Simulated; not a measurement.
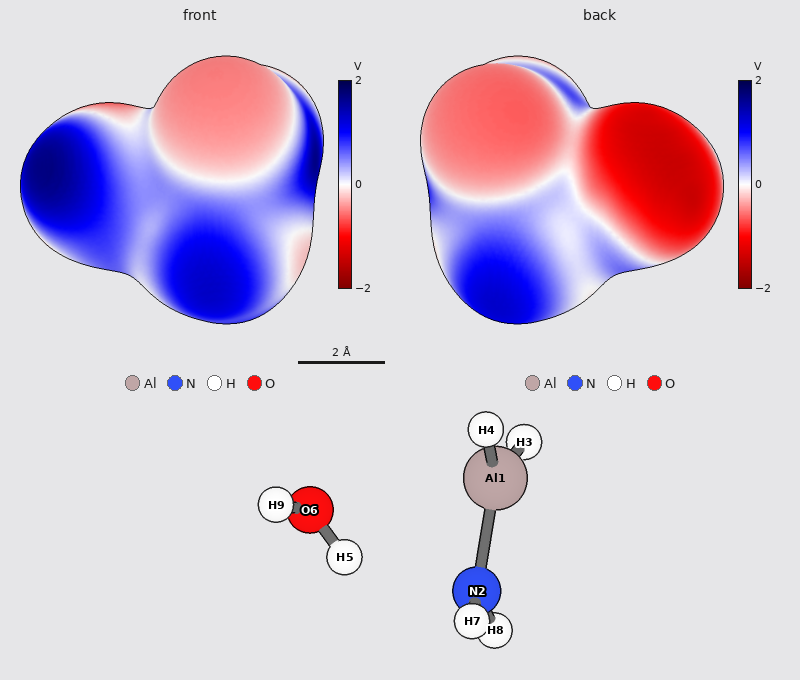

*AlH4N···H2O. The molecular electrostatic potential painted on the density surface at 0.001 e/bohr³, seen from the front and from behind; the colour scale runs from red (negative) to blue (positive). The bare structure is drawn below in the same view.*

Not at a stationary point (largest force 1.3 eV/Å).

Level of theory: RKS BLYP-D4/def2-mTZVP.

```json
{"atom": "Al", "x (Å)": "-0.5975", "y (Å)": "-0.6848", "z (Å)": "1.0017"}
{"atom": "N", "x (Å)": "-0.6680", "y (Å)": "1.0459", "z (Å)": "0.2728"}
{"atom": "H", "x (Å)": "-1.6988", "y (Å)": "-1.7162", "z (Å)": "0.5239"}
{"atom": "H", "x (Å)": "0.5151", "y (Å)": "-0.9349", "z (Å)": "2.1046"}
{"atom": "H", "x (Å)": "0.7381", "y (Å)": "0.1810", "z (Å)": "-1.3511"}
{"atom": "O", "x (Å)": "1.1992", "y (Å)": "-0.6457", "z (Å)": "-1.6019"}
{"atom": "H", "x (Å)": "-0.1563", "y (Å)": "1.8261", "z (Å)": "0.6837"}
{"atom": "H", "x (Å)": "-1.4663", "y (Å)": "1.3966", "z (Å)": "-0.2555"}
{"atom": "H", "x (Å)": "2.1344", "y (Å)": "-0.4682", "z (Å)": "-1.3782"}
```

### Where is the surface potential most negative and most positive?

The most negative region (about −1.4 V, or −32 kcal/mol for a unit charge) lies over O6, the most positive (about +1.7 V, or +39 kcal/mol for a unit charge) over Al1 and H9. O6 is the likeliest acceptor of a hydrogen bond.

Run time: the BLYP-D4/def2-mTZVP relaxation behind this (9 atoms in its input) took 13 s on 2 threads of Arm Neoverse V1, with a peak memory of 0.14 GiB. The command was `dft run input.yaml --threads 2 --pin off --max-ram 3072MiB --backend cpu --events-out ev --progress --plain --runs-dir out`. The host was shared with other jobs. The program was a development build.
